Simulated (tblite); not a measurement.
**C18H11Br: frequency calculation**

- system: C18H11Br
- method: GFN2-xTB harmonic vibrations, gas phase (tblite 0.8.0)

It belongs to a series of runs on one base structure; here: H replaced by Br.

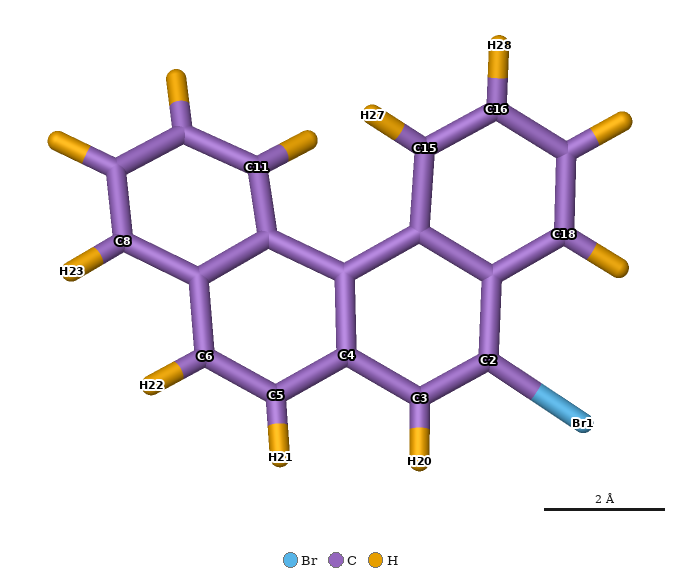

Fig. 1: The structure as given in the input (stick view, seen at a tilt; atoms are numbered from 1 in the order of the input). Bond lengths as drawn: Br–C 1.91 Å, C–C 1.36 to 1.44 Å and C–H 1.08 Å.

Input
```
{"job": {"kind": "ir", "xc": "GFN2-xTB", "basis": "xTB"}, "charge": 0, "multiplicity": 1}
Br    -3.358186    -3.565067     0.736565
C     -2.007995    -2.277338     0.321901
C     -0.781257    -2.729531    -0.038710
C      0.285546    -1.822290    -0.253909
C      1.555338    -2.308975    -0.660028
C      2.595046    -1.459280    -0.842275
C      2.480976    -0.094162    -0.470046
C      3.605631     0.749027    -0.489016
C      3.538854     2.023922     0.007222
C      2.351213     2.473495     0.590749
C      1.229644     1.683480     0.587351
C      1.236823     0.406283    -0.005923
C      0.081890    -0.445350    -0.064588
C     -1.269159     0.027750     0.053624
C     -1.628511     1.365258    -0.196918
C     -2.918383     1.804100    -0.040711
C     -3.917314     0.920820     0.371834
C     -3.624785    -0.408774     0.525177
C     -2.320291    -0.889931     0.328670
H     -0.587795    -3.787825    -0.132183
H      1.661460    -3.367427    -0.847465
H      3.545578    -1.815208    -1.212298
H      4.535776     0.359358    -0.877915
H      4.407738     2.665281    -0.009527
H      2.322754     3.446062     1.059976
H      0.345850     2.025099     1.103098
H     -0.882314     2.044644    -0.576443
H     -3.165882     2.834210    -0.249827
H     -4.924819     1.276450     0.524551
H     -4.411444    -1.105520     0.773569
```

The first line tells a small driver script what to run in tblite; the rest is the geometry in Å.

Launch command:
```bash
OMP_NUM_THREADS=1 python <driver script> task.json out
```

Output
```
mode    cm-1     km/mol
  1      44.3      0.40
  2      73.0      0.08
  3     112.8      0.10
  4     123.6      0.26
  5     159.7      0.88
  6     162.5      0.21
  7     192.1      0.07
  8     211.9      0.60
  9     265.5      0.37
 10     294.8      1.22
 11     344.7      0.52
 12     375.7      0.85
 13     392.0      1.02
 14     407.9      0.06
 15     448.6      0.71
 16     460.8      0.62
 17     492.4      1.94
 18     495.9      0.40
 19     528.6      0.08
 20     537.1      0.56
 21     550.6      2.38
 22     561.8      1.09
 23     590.2      2.12
 24     637.7      2.82
 25     686.3      3.30
 26     704.8      1.48
 27     721.8      3.22
 28     734.0      2.53
 29     739.9      0.83
 30     771.5      8.94
 31     779.9     18.90
 32     828.1      9.44
 33     839.8      0.54
 34     860.5     16.53
 35     870.6      7.12
 36     874.2     17.32
 37     889.3      1.03
 38     910.8      0.50
 39     914.5      0.21
 40     922.6      0.30
 41     923.4      0.83
 42     926.8      0.03
 43     971.0      0.86
 44    1038.0      1.95
 45    1090.3      0.18
 46    1107.4      1.06
 47    1111.7      3.11
 48    1149.3      5.98
 49    1170.9      1.34
 50    1178.7      0.90
 51    1187.7      0.59
 52    1196.5      0.15
 53    1226.7      0.67
 54    1228.6     10.61
 55    1242.2      3.93
 56    1245.9      0.47
 57    1280.3      0.33
 58    1325.4     12.38
 59    1342.2      5.37
 60    1366.7      1.57
 61    1375.6     16.05
 62    1393.8      1.55
 63    1399.9      0.38
 64    1418.9      0.49
 65    1433.2      0.76
 66    1474.5      9.94
 67    1487.7      2.76
 68    1517.2      4.70
 69    1547.6      2.72
 70    1564.6     21.47
 71    1599.0      2.49
 72    1602.2      0.42
 73    1606.3      1.82
 74    3070.5      5.73
 75    3074.6      8.35
 76    3078.2     20.48
 77    3082.1      6.42
 78    3086.5     36.85
 79    3087.9     39.61
 80    3088.9    119.43
 81    3090.3     23.75
 82    3098.4     42.25
 83    3100.0     19.85
 84    3108.0     27.12
```

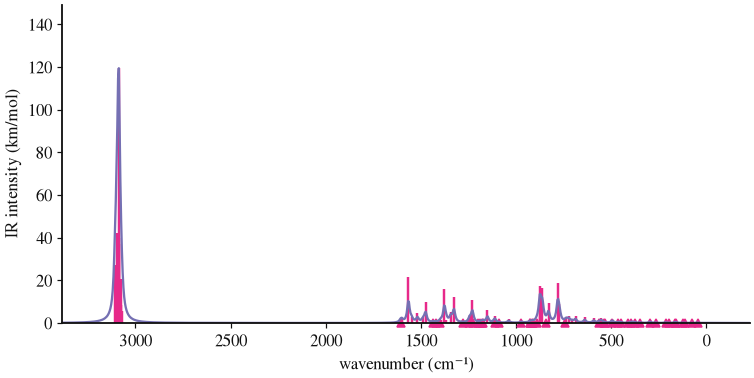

Fig. 2: Harmonic infrared spectrum, unscaled: sticks (degenerate modes added up, dark ones marked on the axis) with a Lorentzian envelope of 16 cm⁻¹ full width, scaled to the tallest stick. 84 modes from 44 to 3108 cm⁻¹, none imaginary. The strongest line is at 3089 cm⁻¹ (119 km/mol).

Key numbers

| quantity | value |
| --- | --- |
| outcome | converged |
| total energy | −1312.7418 eV |
| zero-point energy | 140.3970 kcal/mol |
| hardware | 1 CPU thread, shared host |
| wall time | 3.4 s |
| peak memory | 0.18 GiB |

Hardware: one thread of Arm Neoverse V1. The machine was shared with other jobs.
